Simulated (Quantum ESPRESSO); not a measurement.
# Band gap under strain: 1T-PtSSe monolayer

Runs of 1T-PtSSe monolayer, by PBE in Quantum ESPRESSO; each point is a run of its own. Spin–orbit coupling is left out.

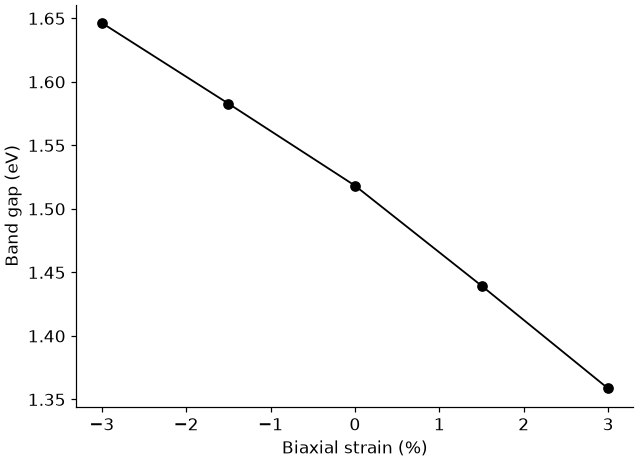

The gap is 1.52 eV in the starting cell, from which the strain counts, 1.65 eV at −3 % and 1.36 eV at +3 %. The gaps are taken between the mesh's k-points, so a finer mesh can make them a little smaller.

| Biaxial strain (%) | Band gap (eV) |
| --- | --- |
| −3 | 1.65 |
| −1.5 | 1.58 |
| 0 | 1.52 |
| 1.5 | 1.44 |
| 3 | 1.36 |

Values given without a source come from calculations.

The run (Quantum ESPRESSO, whole script of 5 runs, PBE, PtSeS, k-mesh 12×12×1, cutoff 40 Ry) took 5.7 min on 2 MPI ranks of Arm Neoverse V2, shared host.

[This study's Quantum ESPRESSO runs used version 7.5.]
